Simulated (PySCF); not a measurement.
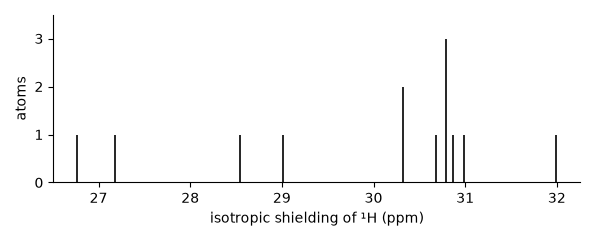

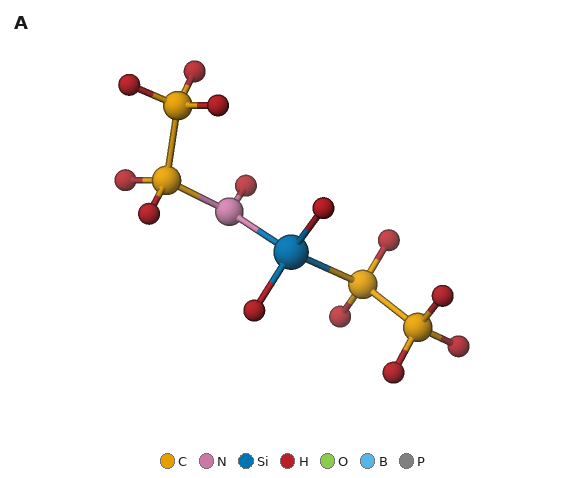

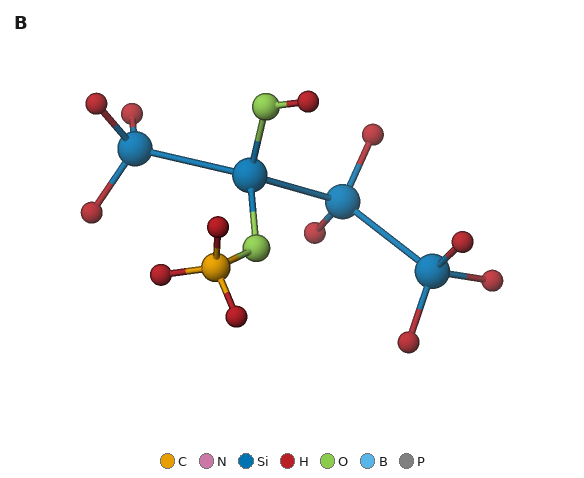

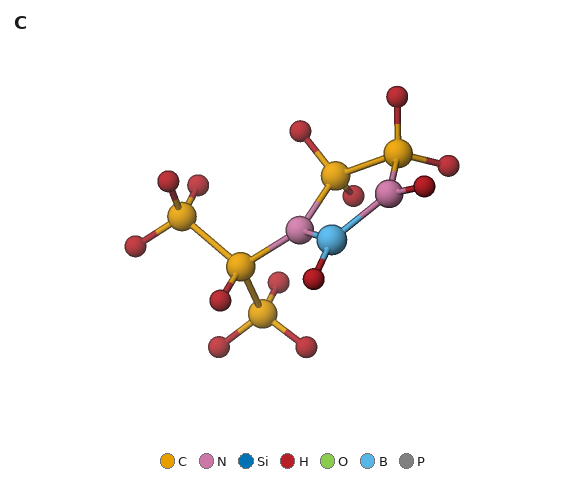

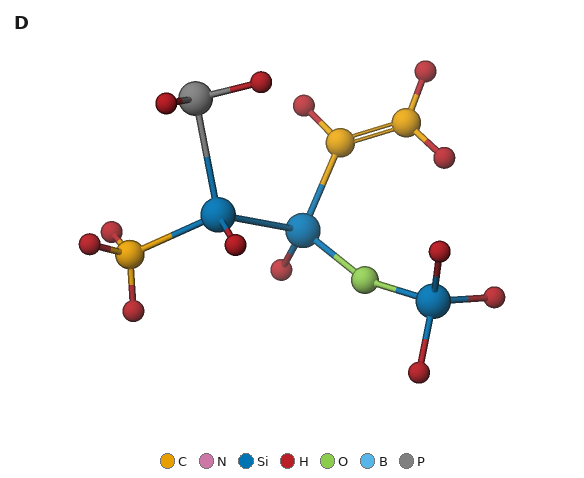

The sticks are computed shieldings of one of the molecules, for one fixed geometry (GFN2-xTB) with near-equal lines merged to their mean. Low shielding means a high chemical shift. Method: GIAO PBE0/pcSseg-1 NMR shielding, non-relativistic, gas phase (PySCF 2.14.0).

Match the spectrum to a structure.

A, `CCN[SiH2]CC`. Its 13 H atoms give lines at 26.77, 27.18, 28.54, 29.01, 30.32 (2 atoms), 30.68, 30.80 (3 atoms), 30.86, 30.98, 32.00 ppm.

The geometry is semi-empirical. Around B, P, Si such bond lengths and angles can be off by a tenth of an ångström or more and by several degrees, and values that hang on the shape move with them.

Run times: 4 timed runs behind this (PBE0/pcSseg-1 NMR shielding; inputs of 19 to 21 atoms) took 17 to 67 s of wall time each, on one thread of Arm Neoverse N1 or Intel Xeon 6975P-C. The hosts were shared, so the times are rough.
